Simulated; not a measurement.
# Cs2RbMg2Cl7: a short molecular-dynamics run

What does Cs2RbMg2Cl7 do over 40 steps of 1 fs at constant energy, with velocities drawn for 900 K? The cell is a defect cell of 12 atoms, taken as it stands, without a relaxation.

Method: DFT PBEsol, plane waves, PAW, scalar-relativistic, no spin polarisation.

### Step 1. The system as given

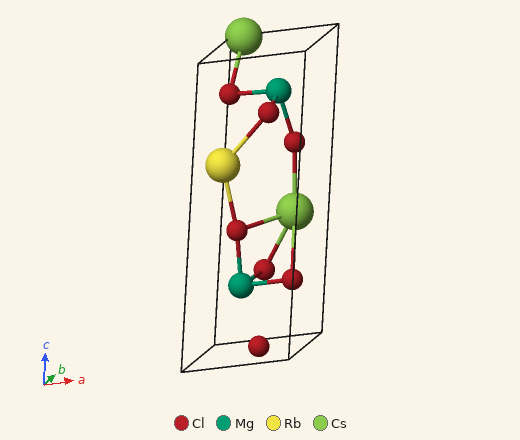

The starting structure, seen slightly off an axis (chlorine red, magnesium teal, rubidium yellow, caesium green). Each atom of the cell is drawn once.

Structure file:

```xyz
12
Lattice="-0.0224 5.1933 -0.0049 5.1908 -0.0224 -0.0107 2.6120 2.5982 -13.5491" Properties=species:S:1:pos:R:3 pbc="T T T"
Cl    4.9309    5.4606  -13.5454
Cl    2.7577    5.2351  -10.5921
Cl    5.4655    2.6059  -11.0914
Cl    5.4539    2.6929   -2.8408
Cl    2.4241    5.0036   -2.8652
Mg    2.6470    2.4488   -2.8184
Mg    4.9000    5.1417  -11.0969
Rb    2.5012    2.6978   -8.4685
Cs    5.1890    4.7486   -5.4099
Cl    2.5348    2.7785   -5.3902
Cl    5.5399    5.2145   -8.5250
Cs    7.6300    3.0121  -13.2213
```

### Step 2. The run

The input, input.yaml:

```yaml
crystal:
  lattice:
    - [-0.022438, 5.193285, -0.004913]
    - [5.190807, -0.022438, -0.010682]
    - [2.612001, 2.598217, -13.549139]
  atoms:
    - { symbol: Cl, position: [0.553524, 0.449553, 0.999166] }
    - { symbol: Cl, position: [0.617709, 0.140719, 0.781419] }
    - { symbol: Cl, position: [0.095283, 0.641684, 0.818063] }
    - { symbol: Cl, position: [0.418185, 0.947445, 0.208766] }
    - { symbol: Cl, position: [0.85956, 0.364606, 0.210871] }
    - { symbol: Mg, position: [0.36945, 0.407088, 0.20756] }
    - { symbol: Mg, position: [0.58294, 0.534686, 0.818375] }
    - { symbol: Rb, position: [0.207618, 0.168345, 0.624813] }
    - { symbol: Cs, position: [0.718529, 0.802294, 0.398387] }
    - { symbol: Cl, position: [0.337407, 0.289766, 0.397476] }
    - { symbol: Cl, position: [0.692973, 0.754065, 0.628345] }
    - { symbol: Cs, position: [0.09643, 0.979704, 0.974999] }
kpoints:
  mp_grid: { grid: [3, 3, 1] }
magnetization:
  spin_polarized: false
scf:
  occupations: { method: fermi_dirac, width: 0.1 }
hamiltonian:
  pseudopotentials: { kind: paw }
  xc: pbesol
basis:
  ecutwfc: 420
md:
  timestep: 1.0
  n_steps: 40
  ensemble: nve
  temperature: 900.0
  initial_velocities: maxwell_boltzmann
  seed: 362949
```

On the command line:

```console
$ dft run input.yaml --threads 2 --pin off --max-ram 2560MiB --backend cpu --events-out ev --progress --plain --runs-dir out
```

Log, cut to the lines that bear on the results:

```text
Warning: md: disabling space-group detection — thermal motion breaks the input geometry's symmetry, so no spatial operation reduces the k-mesh or symmetrises the density; time reversal is kept, so that k and −k are solved as one point where they differ and the mesh holds both, and exact [...]
Warning: RAYON_NUM_THREADS=2 ignored (pool sized by the plan → 2); use --threads N
[...]
Pseudopotentials: kind: paw
Pseudopotential: Cl, paw, valence charge 7, recommended cutoff 420 eV (normal), Cl.paw
Pseudopotential: Mg, paw, valence charge 10, recommended cutoff 420 eV (normal), Mg.paw
Pseudopotential: Rb, paw, valence charge 9, recommended cutoff 420 eV (normal), Rb.paw
Pseudopotential: Cs, paw, valence charge 9, recommended cutoff 420 eV (normal), Cs.paw
Functional definition: PBEsol
[...]
Crystal: 12 atoms, lattice volume = 365.030 Å³
Basis set: ecut = 420 eV, 7177 PW (Γ), exchange–correlation on 72×72×192 points (8 copies of the dense FFT grid, shifted against one another)
Bands: 60, of which v1, the nominal top of the filled ones, is band 48 counted from 1 (47 counted from 0)
Symmetry: 1 space group operations
k-points: 5 of 9 (time reversal used)
[...]
SCF iter   1: F=—  HF=-25660.283552 eV  |F-HF|=—  |Δ(HF+E_count)|=         —  Δρ=3.22e-3  dr2=5.53e-2  ethr=1.77e-3  ⟨swp⟩=12.4  Hψ=1695  notcnv=0
[...]
md step     0: t =     0.00 fs  T =   900.0 K  F+E_penalty+E_count = -25660.26815889 eV  E_kin = 1.279674 eV  conserved = -25658.98848490 eV  (7 SCF iters)
[...]
md step     1: t =     1.00 fs  T =   902.5 K  F+E_penalty+E_count = -25660.27176119 eV  E_kin = 1.283274 eV  conserved = -25658.98848736 eV  (6 SCF iters)
[...]
```

### Step 3. More of the same log

Output, continued, cut to the lines that bear on the results:

```text
SCF iter   1: F=—  HF=-25660.276614 eV  |F-HF|=—  |Δ(HF+E_count)|=         —  Δρ=4.35e-4  dr2=6.74e-4  ethr=5.77e-7  ⟨swp⟩=3.0  Hψ=1590  notcnv=0
[...]
md step     2: t =     2.00 fs  T =   905.9 K  F+E_penalty+E_count = -25660.27660108 eV  E_kin = 1.288110 eV  conserved = -25658.98849121 eV  (6 SCF iters)
[...]
md step    11: t =    11.00 fs  T =   964.7 K  F+E_penalty+E_count = -25660.36018021 eV  E_kin = 1.371629 eV  conserved = -25658.98855085 eV  (2 SCF iters)
[...]
md step    20: t =    20.00 fs  T =  1036.8 K  F+E_penalty+E_count = -25660.46279947 eV  E_kin = 1.474234 eV  conserved = -25658.98856534 eV  (6 SCF iters)
[...]
md step    29: t =    29.00 fs  T =  1099.4 K  F+E_penalty+E_count = -25660.55173589 eV  E_kin = 1.563180 eV  conserved = -25658.98855562 eV  (2 SCF iters)
[...]
md step    40: t =    40.00 fs  T =  1160.4 K  F+E_penalty+E_count = -25660.63855395 eV  E_kin = 1.649984 eV  conserved = -25658.98857011 eV  (6 SCF iters)
SCF converged after 6 iterations
Free energy (F): -25660.638554 eV
[...]
E sigma→0 (E₀):  -25660.638554 eV
Entropy (-TS):   -0.000000 eV (-0.000 meV/atom)
Fermi energy:    4.056182 eV
[...]
--- Forces (eV/Å), atoms counted from 1 ---
  atom   1  Cl     0.08708092     0.23692129     0.80907697
  atom   2  Cl     1.14592781     0.44575620    -0.33478488
  atom   3  Cl    -1.00038536    -0.26938305     0.19684499
  atom   4  Cl    -0.09580357    -0.05982695    -0.18424814
  atom   5  Cl    -0.02763688     0.08349817    -0.23955568
  atom   6  Mg     0.13528642     0.19429505     0.18182525
  atom   7  Mg     0.17112448     0.06988324    -0.07343474
  atom   8  Rb     0.17997233    -0.09761270     0.08337110
[...]
--- MD trajectory: 40 steps, t = 0.0 → 40.0 fs ---
  final state: T = 1160.4 K   F+E_penalty+E_count = -25660.63855395 eV   E_kin = 1.649984 eV
  conserved energy: peak-to-peak 8.521e-5 eV (7.101e-6 eV/atom) over 40.0 fs
```

It took 60 s on 2 threads of Intel Xeon 6975P-C (Granite Rapids), shared host; peak memory 0.68 GiB.

### Step 4. Frames and traces

The trajectory, every 3 steps (energies from step 0); msd is the mean square displacement from the start, the centre of mass held:

| time (fs) | T (K) | potential energy change (meV/atom) | total energy change (meV/atom) | msd Cl (Å²) | msd Rb (Å²) | msd Cs (Å²) | msd Mg (Å²) |
| --- | --- | --- | --- | --- | --- | --- | --- |
| 0.0 | 900 | 0.0 | 0.00 | 0.000 | 0.000 | 0.000 | 0.000 |
| 3.0 | 910 | -1.2 | 0.00 | 0.001 | 0.000 | 0.000 | 0.000 |
| 6.0 | 927 | -3.2 | 0.00 | 0.002 | 0.002 | 0.001 | 0.001 |
| 9.0 | 949 | -5.8 | 0.00 | 0.005 | 0.004 | 0.002 | 0.002 |
| 12.0 | 973 | -8.6 | -0.01 | 0.009 | 0.006 | 0.003 | 0.003 |
| 15.0 | 997 | -11.6 | -0.01 | 0.014 | 0.010 | 0.005 | 0.004 |
| 18.0 | 1021 | -14.4 | -0.01 | 0.020 | 0.015 | 0.007 | 0.005 |
| 21.0 | 1044 | -17.1 | -0.01 | 0.027 | 0.020 | 0.009 | 0.007 |
| 24.0 | 1066 | -19.7 | -0.01 | 0.036 | 0.026 | 0.013 | 0.009 |
| 27.0 | 1086 | -22.1 | -0.01 | 0.045 | 0.033 | 0.016 | 0.012 |
| 30.0 | 1106 | -24.4 | -0.01 | 0.056 | 0.041 | 0.021 | 0.015 |
| 33.0 | 1124 | -26.6 | -0.01 | 0.067 | 0.049 | 0.025 | 0.018 |
| 36.0 | 1141 | -28.6 | -0.01 | 0.079 | 0.059 | 0.031 | 0.023 |
| 39.0 | 1156 | -30.3 | -0.01 | 0.092 | 0.069 | 0.037 | 0.028 |
| 40.0 | 1160 | -30.9 | -0.01 | 0.097 | 0.072 | 0.039 | 0.030 |

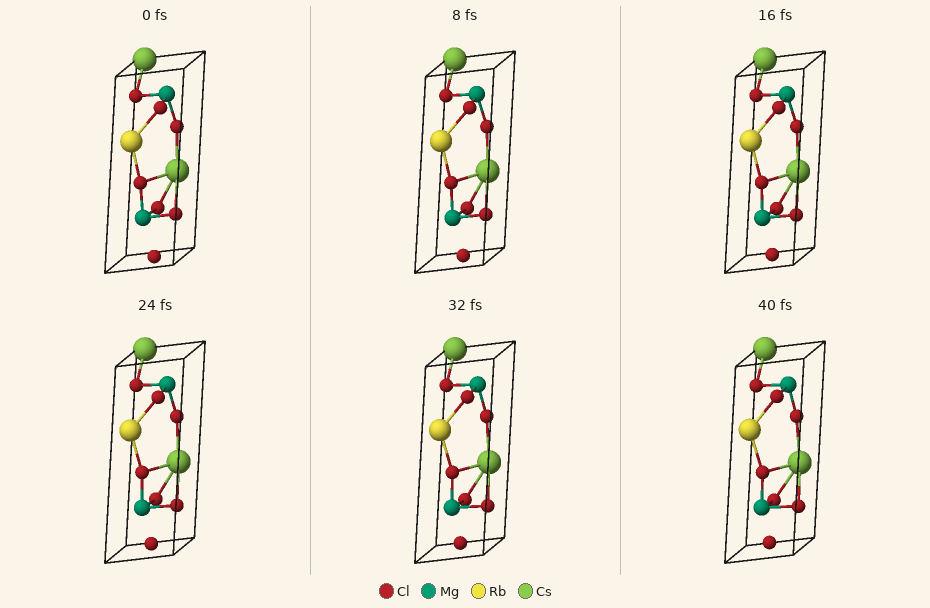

Six frames of the run, seen slightly off an axis. Each atom of the cell is drawn once. Atoms are followed across the cell's faces. Sticks are the contacts of the first frame, kept unless stretched by 40 %.

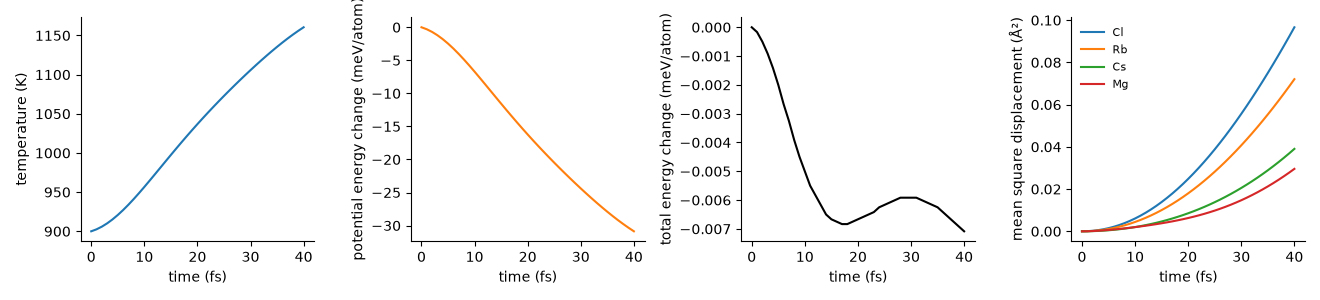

Traces against time; each panel has its own scale.

### Step 5. Snapshots as a file

Positions (Å) and forces (eV/Å):

```xyz
12
Lattice="-0.022 5.193 -0.005 5.191 -0.022 -0.011 2.612 2.598 -13.549" Properties=species:S:1:pos:R:3:forces:R:3 pbc="T T T" time_fs=5.0 T=921 dE=-0.0296
Cl    4.945    5.420  -13.594    0.289   -0.258    0.195
Cl    2.714    5.216  -10.608   -0.749    0.100   -0.266
Cl    5.492    2.610  -11.103   -0.769    0.111    0.437
Cl    5.440    2.676   -2.832   -1.146   -0.525    0.247
Cl    2.436    5.003   -2.840    0.527    0.843    0.212
Mg    2.619    2.443   -2.822    0.164    0.054   -0.288
Mg    4.880    5.145  -11.093    1.466    0.135    0.256
Rb    2.475    2.696   -8.488    0.025   -0.107   -0.276
Cs    5.199    4.762   -5.391   -0.143    0.478    0.439
Cl    2.530    2.815   -5.399    0.319   -0.620    0.317
Cl    5.546    5.213   -8.522   -0.409    0.028   -0.433
Cs    7.647    3.011  -13.215    0.427   -0.238   -0.840
12
Lattice="-0.022 5.193 -0.005 5.191 -0.022 -0.011 2.612 2.598 -13.549" Properties=species:S:1:pos:R:3:forces:R:3 pbc="T T T" time_fs=10.0 T=957 dE=-0.0806
Cl    4.962    5.377  -13.642    0.267   -0.202    0.374
Cl    2.666    5.197  -10.625   -0.330    0.137   -0.341
Cl    5.513    2.616  -11.112   -0.884    0.037    0.453
Cl    5.419    2.656   -2.822   -1.096   -0.472    0.182
Cl    2.451    5.009   -2.813    0.464    0.793    0.160
Mg    2.592    2.438   -2.828    0.209    0.062   -0.229
Mg    4.875    5.149  -11.087    1.234    0.145    0.229
Rb    2.448    2.694   -8.509    0.041   -0.114   -0.211
Cs    5.209    4.776   -5.370   -0.170    0.488    0.438
Cl    2.526    2.847   -5.405    0.321   -0.650    0.303
Cl    5.548    5.212   -8.522   -0.491    0.034   -0.429
Cs    7.665    3.009  -13.211    0.435   -0.259   -0.929
12
Lattice="-0.022 5.193 -0.005 5.191 -0.022 -0.011 2.612 2.598 -13.549" Properties=species:S:1:pos:R:3:forces:R:3 pbc="T T T" time_fs=15.0 T=997 dE=-0.1387
Cl    4.980    5.333  -13.687    0.245   -0.141    0.518
Cl    2.615    5.179  -10.645    0.109    0.183   -0.411
Cl    5.529    2.621  -11.118   -0.977   -0.033    0.452
Cl    5.390    2.632   -2.811   -1.000   -0.410    0.116
Cl    2.469    5.019   -2.785    0.391    0.717    0.101
Mg    2.568    2.433   -2.836    0.230    0.078   -0.167
Mg    4.882    5.154  -11.079    0.957    0.145    0.218
Rb    2.422    2.691   -8.530    0.060   -0.119   -0.148
Cs    5.218    4.791   -5.350   -0.192    0.492    0.437
Cl    2.526    2.874   -5.410    0.314   -0.670    0.288
Cl    5.548    5.212   -8.525   -0.568    0.040   -0.404
Cs    7.683    3.007  -13.208    0.430   -0.284   -1.000
12
Lattice="-0.022 5.193 -0.005 5.191 -0.022 -0.011 2.612 2.598 -13.549" Properties=species:S:1:pos:R:3:forces:R:3 pbc="T T T" time_fs=20.0 T=1037 dE=-0.1946
Cl    5.000    5.288  -13.728    0.223   -0.075    0.628
Cl    2.565    5.163  -10.668    0.492    0.238   -0.455
Cl    5.538    2.627  -11.121   -1.042   -0.098    0.431
Cl    5.354    2.606   -2.799   -0.864   -0.344    0.049
Cl    2.489    5.035   -2.756    0.311    0.620    0.037
Mg    2.546    2.429   -2.846    0.228    0.099   -0.103
Mg    4.899    5.162  -11.069    0.706    0.136    0.201
Rb    2.396    2.688   -8.551    0.082   -0.121   -0.090
Cs    5.227    4.807   -5.328   -0.210    0.490    0.436
Cl    2.527    2.897   -5.412    0.298   -0.680    0.272
Cl    5.544    5.211   -8.531   -0.634    0.046   -0.358
Cs    7.702    3.004  -13.206    0.410   -0.312   -1.049
12
Lattice="-0.022 5.193 -0.005 5.191 -0.022 -0.011 2.612 2.598 -13.549" Properties=species:S:1:pos:R:3:forces:R:3 pbc="T T T" time_fs=25.0 T=1073 dE=-0.2458
Cl    5.021    5.243  -13.765    0.197   -0.004    0.706
Cl    2.518    5.148  -10.693    0.782    0.298   -0.466
Cl    5.539    2.631  -11.121   -1.076   -0.157    0.391
Cl    5.312    2.577   -2.786   -0.695   -0.275   -0.015
Cl    2.512    5.055   -2.727    0.228    0.506   -0.030
Mg    2.526    2.426   -2.858    0.209    0.124   -0.035
Mg    4.922    5.170  -11.056    0.511    0.121    0.165
Rb    2.370    2.685   -8.573    0.105   -0.121   -0.037
Cs    5.236    4.823   -5.305   -0.223    0.481    0.434
Cl    2.530    2.916   -5.413    0.271   -0.679    0.255
Cl    5.535    5.211   -8.539   -0.683    0.051   -0.294
Cs    7.722    3.001  -13.207    0.373   -0.345   -1.075
12
Lattice="-0.022 5.193 -0.005 5.191 -0.022 -0.011 2.612 2.598 -13.549" Properties=species:S:1:pos:R:3:forces:R:3 pbc="T T T" time_fs=30.0 T=1106 dE=-0.2926
Cl    5.044    5.197  -13.798    0.167    0.071    0.758
Cl    2.477    5.135  -10.722    0.977    0.356   -0.447
Cl    5.534    2.635  -11.118   -1.080   -0.207    0.335
Cl    5.266    2.546   -2.774   -0.505   -0.206   -0.077
Cl    2.537    5.078   -2.698    0.144    0.378   -0.099
Mg    2.508    2.424   -2.869    0.183    0.149    0.036
Mg    4.951    5.180  -11.042    0.370    0.104    0.108
Rb    2.345    2.681   -8.595    0.130   -0.116    0.010
Cs    5.244    4.841   -5.282   -0.231    0.465    0.430
Cl    2.535    2.930   -5.412    0.236   -0.668    0.238
Cl    5.522    5.211   -8.549   -0.711    0.054   -0.214
Cs    7.743    2.997  -13.210    0.321   -0.380   -1.080
12
Lattice="-0.022 5.193 -0.005 5.191 -0.022 -0.011 2.612 2.598 -13.549" Properties=species:S:1:pos:R:3:forces:R:3 pbc="T T T" time_fs=35.0 T=1135 dE=-0.3349
Cl    5.067    5.152  -13.825    0.130    0.151    0.790
Cl    2.442    5.124  -10.754    1.091    0.407   -0.401
Cl    5.521    2.637  -11.113   -1.054   -0.245    0.268
Cl    5.216    2.514   -2.762   -0.304   -0.135   -0.133
Cl    2.562    5.104   -2.670    0.059    0.237   -0.169
Mg    2.492    2.424   -2.880    0.157    0.173    0.109
Mg    4.983    5.190  -11.027    0.264    0.087    0.028
Rb    2.319    2.677   -8.617    0.155   -0.109    0.050
Cs    5.252    4.859   -5.258   -0.235    0.443    0.423
Cl    2.542    2.939   -5.409    0.193   -0.647    0.219
Cl    5.504    5.212   -8.561   -0.714    0.056   -0.120
Cs    7.764    2.993  -13.214    0.258   -0.418   -1.065
12
Lattice="-0.022 5.193 -0.005 5.191 -0.022 -0.011 2.612 2.598 -13.549" Properties=species:S:1:pos:R:3:forces:R:3 pbc="T T T" time_fs=40.0 T=1160 dE=-0.3704
Cl    5.092    5.108  -13.847    0.087    0.237    0.809
Cl    2.415    5.116  -10.788    1.146    0.446   -0.335
Cl    5.500    2.637  -11.106   -1.000   -0.269    0.197
Cl    5.164    2.482   -2.751   -0.096   -0.060   -0.184
Cl    2.588    5.132   -2.643   -0.028    0.083   -0.240
Mg    2.478    2.425   -2.890    0.135    0.194    0.182
Mg    5.018    5.202  -11.012    0.171    0.070   -0.073
Rb    2.295    2.673   -8.638    0.180   -0.098    0.083
Cs    5.259    4.879   -5.233   -0.235    0.415    0.413
Cl    2.550    2.944   -5.405    0.144   -0.618    0.200
Cl    5.481    5.213   -8.573   -0.691    0.055   -0.015
Cs    7.786    2.987  -13.221    0.188   -0.456   -1.037
```

### Step 6. Summary of results

| quantity | value |
| --- | --- |
| length | 40 steps of 1 fs |
| temperature, first and last step | 900 and 1160 K |
| temperature, second half | mean 1103 K, from 1037 to 1160 K |
| potential energy, second half | -24 meV/atom from the start |
| largest change of the total energy | 0.01 meV/atom |
| mean square displacement, second half | Cl 0.058, Rb 0.042, Cs 0.022, Mg 0.016 Å² |

What this shows: The temperature starts at 900 K and averages 1103 K in the second half, where it still rises, from 1037 to 1160 K; the start was no minimum (force components up to 1.6 eV/Å), and the potential energy that it sheds (24 meV/atom) turns into motion. The total energy strays from its start by at most 0.01 meV/atom, under 0.1 % of the mean kinetic energy, which is good for a step of 1 fs. No atom gets farther than 0.49 Å from its start, with the drift of the whole removed, against a typical distance of 2.6 Å between sites at the start. A run of 40 fs with 12 atoms shows the motion but fixes no equilibrium value. The k-mesh is coarse.
